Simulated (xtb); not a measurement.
Frequency calculation, with input and output: C₂H₅AlS

C₂H₅AlS, computed with GFN2-xTB (xtb 6.7.1).

The geometry was optimised with GFN2-xTB.

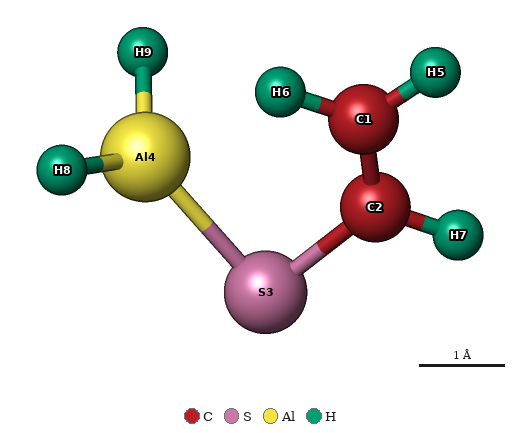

Fig. 1: The input geometry (ball-and-stick view, seen at a tilt; atoms are numbered from 1 in the order of the input). Sticks mark near contacts. Bond lengths as drawn: Al–H 1.54 Å, Al–S 2.20 Å, C–C 1.32 Å, C–H 1.08 to 1.09 Å and C–S 1.77 Å.

### Input file (start.xyz)
```
9
C2H5AlS
C     -0.26632300     1.18105100     0.07394900
C      0.95031700     0.77401400     0.40117400
S      1.46290100    -0.88900500     0.71820800
Al    -0.37630900    -1.56754300    -0.28531900
H     -0.49501500     2.21941900    -0.09284100
H     -1.10441300     0.48348300    -0.01163400
H      1.76468000     1.47444300     0.51697400
H     -1.55671800    -2.16670300     0.50036800
H     -0.37910900    -1.50916000    -1.82087800
```

### File detailed.inp
```
$hess
   sccacc=1
$end
```

Run on 1 thread of Intel Xeon @ 2.50GHz (Skylake/Cascade Lake), 189 GiB of memory available, shared host.

Run as:
```bash
xtb start.xyz --gfn 2 --hess -I detailed.inp --parallel 1 > run.log 2> xtb.err
```

### What the program printed
```
* xtb version 6.7.1
   ID    Z sym.   atoms
    1    6 C      1, 2
    2   16 S      3
    3   13 Al     4
    4    1 H      5-9

           -------------------------------------------------
          |                Calculation Setup                |
           -------------------------------------------------

          program call               : xtb start.xyz --gfn 2 --hess -I detailed.inp --parallel 1
          coordinate file            : start.xyz
          omp threads                :                     1

           -------------------------------------------------
          |                 G F N 2 - x T B                 |
           -------------------------------------------------

      * Hamiltonian:
        H0-scaling (s, p, d)           1.850000    2.230000    2.230000
        zeta-weighting                 0.500000
      * Dispersion:
        s8                             2.700000
        a1                             0.520000
        a2                             5.000000
        s9                             5.000000
      * Repulsion:
        kExp                           1.500000    1.000000
        rExp                           1.000000
      * Coulomb:
        alpha                          2.000000
        third order                    shell-resolved
        anisotropic                    true
        a3                             3.000000
        a5                             4.000000
        cn-shift                       1.200000
        cn-exp                         4.000000
        max-rad                        5.000000

          ...................................................
          :                      SETUP                      :
          :.................................................:
          :  # basis functions                  33          :
          :  # atomic orbitals                  31          :
          :  # shells                           15          :
          :  # electrons                        22          :
          :  max. iterations                   250          :
          :  Hamiltonian                  GFN2-xTB          :
          :  restarted?                      false          :
          :  GBSA solvation                  false          :
          :  PC potential                    false          :
          :  electronic temp.          300.0000000     K    :
          :  accuracy                    1.0000000          :
          :  -> integral cutoff          0.2500000E+02      :
          :  -> integral neglect         0.1000000E-07      :
          :  -> SCF convergence          0.1000000E-05 Eh   :
          :  -> wf. convergence          0.1000000E-03 e    :
          :  Broyden damping             0.4000000          :
          :  net charge                          0          :
          :  unpaired electrons                  0          :
          ...................................................

 iter      E             dE          RMSdq      gap      omega  full diag
   1    -11.1714521 -0.111715E+02  0.137E+01    3.42       0.0  T
   2    -11.2618023 -0.903501E-01  0.119E+01    3.57       1.0  T
   3    -11.2708494 -0.904709E-02  0.485E+00    3.93       1.0  T
   4    -11.2690917  0.175766E-02  0.194E+00    3.72       1.0  T
   5    -11.2734466 -0.435494E-02  0.773E-01    3.81       1.0  T
   6    -11.2738911 -0.444489E-03  0.220E-01    3.83       1.0  T
   7    -11.2740613 -0.170140E-03  0.168E-01    3.82       1.0  T
   8    -11.2741042 -0.429349E-04  0.659E-02    3.82       1.0  T
   9    -11.2741024  0.179498E-05  0.449E-02    3.82       1.0  T
  10    -11.2741050 -0.261714E-05  0.909E-03    3.82       3.7  T
  11    -11.2741051 -0.101511E-06  0.219E-03    3.82      15.2  T
  12    -11.2741051 -0.855048E-08  0.850E-04    3.82      39.2  T
  13    -11.2741051 -0.144638E-08  0.110E-04    3.82     303.6  T

   *** convergence criteria satisfied after 13 iterations ***

         #    Occupation            Energy/Eh            Energy/eV
      -------------------------------------------------------------
         1        2.0000           -0.7162822             -19.4910
       ...           ...                  ...                  ...
         5        2.0000           -0.5134317             -13.9712
         6        2.0000           -0.5114699             -13.9178
         7        2.0000           -0.4716409             -12.8340
         8        2.0000           -0.4637751             -12.6200
         9        2.0000           -0.4210854             -11.4583
        10        2.0000           -0.4021031             -10.9418
        11        2.0000           -0.3919720             -10.6661 (HOMO)
        12                         -0.2515370              -6.8447 (LUMO)
        13                         -0.2242180              -6.1013
        14                         -0.2017814              -5.4908
        15                         -0.1920474              -5.2259
        16                         -0.1708423              -4.6489
       ...                                ...                  ...
        31                          1.0013380              27.2478
      -------------------------------------------------------------
                  HL-Gap            0.1404350 Eh            3.8214 eV
             Fermi-level           -0.3217545 Eh           -8.7554 eV

 SCC (total)                   0 d,  0 h,  0 min,  0.041 sec
 SCC setup                      ...        0 min,  0.000 sec (  0.359%)
 Dispersion                     ...        0 min,  0.000 sec (  0.189%)
 classical contributions        ...        0 min,  0.000 sec (  0.067%)
 integral evaluation            ...        0 min,  0.011 sec ( 26.432%)
 iterations                     ...        0 min,  0.017 sec ( 41.273%)
 molecular gradient             ...        0 min,  0.007 sec ( 16.626%)
 printout                       ...        0 min,  0.006 sec ( 14.969%)

         :::::::::::::::::::::::::::::::::::::::::::::::::::::
         ::                     SUMMARY                     ::
         :::::::::::::::::::::::::::::::::::::::::::::::::::::
         :: total energy             -11.135723695519 Eh    ::
         :: gradient norm              0.000166754600 Eh/a0 ::
         :: HOMO-LUMO gap              3.821430060008 eV    ::
         ::.................................................::
         :: SCC energy               -11.274101484584 Eh    ::
         :: -> isotropic ES            0.031283017458 Eh    ::
         :: -> anisotropic ES          0.004370971740 Eh    ::
         :: -> anisotropic XC          0.001101224759 Eh    ::
         :: -> dispersion             -0.006004656767 Eh    ::
         :: repulsion energy           0.138377789065 Eh    ::
         :: add. restraining           0.000000000000 Eh    ::
         :: total charge               0.000000000000 e     ::
         :::::::::::::::::::::::::::::::::::::::::::::::::::::

           -------------------------------------------------
          |                Numerical Hessian                |
           -------------------------------------------------
step length          :   0.00500
SCC accuracy         :   1.00000
Hessian scale factor :   1.00000
frozen atoms in %    :   0.00000    0
RMS gradient         :   0.00017
estimated CPU  time      0.01 min

writing file <hessian>.

 projected vibrational frequencies (cm⁻¹)
eigval :       -0.00    -0.00    -0.00     0.00     0.00     0.00
eigval :       54.72   115.82   207.91   360.91   394.22   503.72
eigval :      516.27   550.86   684.28   746.60   813.61   952.89
eigval :      983.44  1216.71  1351.18  1622.59  1811.03  1829.50
eigval :     2886.88  3071.57  3115.00
           -------------------------------------------------
          |                Property Printout                |
           -------------------------------------------------

    * Orbital Energies and Occupations

         #    Occupation            Energy/Eh            Energy/eV
      -------------------------------------------------------------
         1        2.0000           -0.7162820             -19.4910
         2        2.0000           -0.6491231             -17.6635
         3        2.0000           -0.5848992             -15.9159
         4        2.0000           -0.5434106             -14.7870
         5        2.0000           -0.5134315             -13.9712
         6        2.0000           -0.5114699             -13.9178
         7        2.0000           -0.4716408             -12.8340
         8        2.0000           -0.4637751             -12.6200
         9        2.0000           -0.4210854             -11.4583
        10        2.0000           -0.4021029             -10.9418
        11        2.0000           -0.3919718             -10.6661 (HOMO)
        12                         -0.2515369              -6.8447 (LUMO)
        13                         -0.2242177              -6.1013
        14                         -0.2017812              -5.4907
        15                         -0.1920471              -5.2259
        16                         -0.1708420              -4.6488
        17                         -0.1448163              -3.9407
        18                         -0.1367967              -3.7224
        19                         -0.0622276              -1.6933
        20                          0.0022998               0.0626
        21                          0.0364027               0.9906
        22                          0.0586575               1.5962
       ...                                ...                  ...
        31                          1.0013382              27.2478
      -------------------------------------------------------------
                  HL-Gap            0.1404349 Eh            3.8214 eV
             Fermi-level           -0.3217544 Eh           -8.7554 eV

     #   Z          covCN         q      C6AA      α(0)
     1   6 C        2.971    -0.096    30.406     9.045
     2   6 C        2.986     0.026    27.412     8.588
     3  16 S        1.843    -0.228   150.801    20.669
     4  13 Al       2.890     0.421    92.262    19.576
     5   1 H        0.926     0.066     2.128     2.281
     6   1 H        0.993     0.056     2.235     2.336
     7   1 H        0.926     0.076     2.026     2.226
     8   1 H        0.883    -0.159     8.171     4.475
     9   1 H        0.883    -0.162     8.363     4.527

 Mol. C6AA /au·bohr⁶  :       1805.517039
 Mol. C8AA /au·bohr⁸  :      73394.964642
 Mol. α(0) /au        :         73.722126

Wiberg/Mayer (AO) data.
largest (>0.10) Wiberg bond orders for each atom

 ---------------------------------------------------------------------------
     #   Z sym  total        # sym  WBO       # sym  WBO       # sym  WBO
 ---------------------------------------------------------------------------
     1   6 C    3.982 --     2 C    1.885     5 H    0.961     6 H    0.885
                             4 Al   0.125     3 S    0.114
     2   6 C    3.974 --     1 C    1.885     3 S    1.028     7 H    0.958
     3  16 S    2.364 --     4 Al   1.103     2 C    1.028     1 C    0.114
     4  13 Al   3.197 --     3 S    1.103     8 H    0.883     9 H    0.883
                             1 C    0.125
     5   1 H    0.996 --     1 C    0.961
     6   1 H    0.997 --     1 C    0.885
     7   1 H    0.994 --     2 C    0.958
     8   1 H    0.975 --     4 Al   0.883
     9   1 H    0.974 --     4 Al   0.883
 ---------------------------------------------------------------------------

Topologies differ in total number of bonds
Writing topology from bond orders to xtbtopo.mol

molecular dipole:
                 x           y           z       tot (Debye)
 q only:       -0.180       0.613      -0.061
   full:       -0.502       0.665      -0.212       2.186
molecular quadrupole (traceless):
                xx          xy          yy          xz          yz          zz
 q only:       -0.871       0.323       2.473      -0.527       0.556      -1.602
  q+dip:       -1.263       1.862       3.054      -1.739       0.716      -1.791
Molecule has no symmetry elements
It seems to be the C1 point group
   full:       -2.750       0.076       6.722      -0.877       1.757      -3.972

           -------------------------------------------------
          |               Frequency Printout                |
           -------------------------------------------------
 projected vibrational frequencies (cm⁻¹)
eigval :       -0.00    -0.00    -0.00     0.00     0.00     0.00
eigval :       54.72   115.82   207.91   360.91   394.22   503.72
eigval :      516.27   550.86   684.28   746.60   813.61   952.89
eigval :      983.44  1216.71  1351.18  1622.59  1811.03  1829.50
eigval :     2886.88  3071.57  3115.00
 reduced masses (amu)
   1: 15.33   2: 14.15   3: 25.40   4: 25.52   5: 23.10   6: 23.36   7: 10.76   8: 15.53
   9:  2.81  10: 13.38  11:  4.76  12: 23.54  13:  5.88  14:  5.96  15: 13.86  16:  5.35
  17:  3.74  18:  2.02  19:  4.58  20:  2.69  21:  2.17  22: 11.16  23:  1.56  24:  2.29
  25:  1.75  26:  1.82  27:  1.86
 IR intensities (km·mol⁻¹)
   1:  1.53   2:  1.29   3:  0.23   4:  0.28   5:  0.19   6:  0.01   7:  0.52   8:  3.05
   9:  2.48  10: 13.17  11: 64.59  12: 11.20  13:220.90  14:  3.17  15: 76.88  16:429.23
  17: 19.53  18: 15.55  19: 12.48  20: 11.13  21:  5.98  22: 56.45  23:174.70  24:368.04
  25:126.28  26:  1.72  27:  7.15
 Raman intensities (Ä⁴*amu⁻¹)
   1:  0.00   2:  0.00   3:  0.00   4:  0.00   5:  0.00   6:  0.00   7:  0.00   8:  0.00
   9:  0.00  10:  0.00  11:  0.00  12:  0.00  13:  0.00  14:  0.00  15:  0.00  16:  0.00
  17:  0.00  18:  0.00  19:  0.00  20:  0.00  21:  0.00  22:  0.00  23:  0.00  24:  0.00
  25:  0.00  26:  0.00  27:  0.00
 output can be read by thermo (or use thermo option).
 writing <g98.out> molden fake output.
 recommended (thermochemical) frequency scaling factor: 1.0
           -------------------------------------------------
          |             Thermodynamic Functions             |
           -------------------------------------------------

c1  symmetry found (for desy threshold:  0.10E+00) used in thermo

          ...................................................
          :                      SETUP                      :
          :.................................................:
          :  # frequencies                          21      :
          :  # imaginary freq.                       0      :
          :  linear?                             false      :
          :  only rotor calc.                    false      :
          :  symmetry                               c1      :
          :  rotational number                       1      :
          :  scaling factor                  1.0000000      :
          :  rotor cutoff                   50.0000000 cm⁻¹ :
          :  imag. cutoff                  -20.0000000 cm⁻¹ :
          :.................................................:

    mode    ω/cm⁻¹     T·S(HO)/kcal·mol⁻¹    T·S(FR)/kcal·mol⁻¹   T·S(vib)
   ------------------------------------------------------------------------
       1     54.72    -1.38318 ( 58.92%)    -1.02915 ( 41.08%)    -1.23773
       2    115.82    -0.94481 ( 96.64%)    -0.80737 (  3.36%)    -0.94020
       3    207.91    -0.61478 ( 99.67%)    -0.63420 (  0.33%)    -0.61484
   ------------------------------------------------------------------------

   temp. (K)  partition function   enthalpy   heat capacity  entropy
                                   cal/mol     cal/K/mol   cal/K/mol   J/K/mol
 298.15  VIB   32.5                 2364.599     15.405     14.344
         ROT  0.104E+06              888.752      2.981     25.943
         INT  0.338E+07             3253.351     18.386     40.287
         TR   0.800E+27             1481.254      4.968     39.323
         TOT                        4734.6050    23.3540    79.6097   333.0868

       T/K    H(0)-H(T)+PV         H(T)/Eh          T*S/Eh         G(T)/Eh
   ------------------------------------------------------------------------
    298.15    0.754507E-02    0.617421E-01    0.378251E-01    0.239169E-01
   ------------------------------------------------------------------------

         :::::::::::::::::::::::::::::::::::::::::::::::::::::
         ::                  THERMODYNAMIC                  ::
         :::::::::::::::::::::::::::::::::::::::::::::::::::::
         :: total free energy         -11.111806752738 Eh   ::
         ::.................................................::
         :: total energy              -11.135723695526 Eh   ::
         :: zero point energy           0.054196983854 Eh   ::
         :: G(RRHO) w/o ZPVE           -0.030280041066 Eh   ::
         :: G(RRHO) contrib.            0.023916942788 Eh   ::
         :::::::::::::::::::::::::::::::::::::::::::::::::::::

           -------------------------------------------------
          | TOTAL ENERGY              -11.135723695526 Eh   |
          | TOTAL ENTHALPY            -11.073981638261 Eh   |
          | TOTAL FREE ENERGY         -11.111806752738 Eh   |
          | GRADIENT NORM               0.000166745336 Eh/α |
          | HOMO-LUMO GAP               3.821428906756 eV   |
           -------------------------------------------------

------------------------------------------------------------------------
------------------------------------------------------------------------
 total:
 *  cpu-time:     0 d,  0 h,  0 min,  0.720 sec
 * ratio c/w:     0.466 speedup
 SCF:
 *  cpu-time:     0 d,  0 h,  0 min,  0.015 sec
 * ratio c/w:     0.368 speedup
 analytical hessian:
 *  cpu-time:     0 d,  0 h,  0 min,  0.675 sec
 * ratio c/w:     0.473 speedup
```

### Standard error
```
normal termination of xtb
```

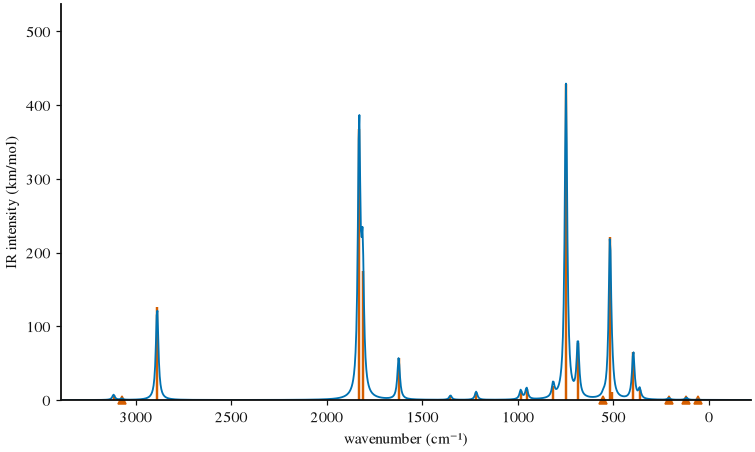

Fig. 2: Harmonic infrared spectrum, unscaled: sticks (degenerate modes added up, dark ones marked on the axis) with a Lorentzian envelope of 16 cm⁻¹ full width, scaled to the tallest stick. 21 modes from 55 to 3115 cm⁻¹, none imaginary. The strongest line is at 747 cm⁻¹ (429 km/mol).

### Summary

| quantity | value |
| --- | --- |
| outcome | converged |
| electrons treated | 22 |
| total energy | −11.135724 hartree |
| dispersion energy | −0.006005 hartree |
| basis functions | 33 |
| HOMO | −10.67 eV |
| LUMO | −6.84 eV |
| zero-point energy | 0.054197 hartree |
| dipole moment | 2.19 D |
| wavenumbers, lowest and highest | 55 and 3115 cm⁻¹ |
| wall time | 1.7 s |
| peak memory | 0.071 GiB |

### Notes

Settings noted for this run: method = gfn2-xtb; task = frequencies; x = {"hess_scc_accuracy": 1}; geo = {"prev": "A"}.
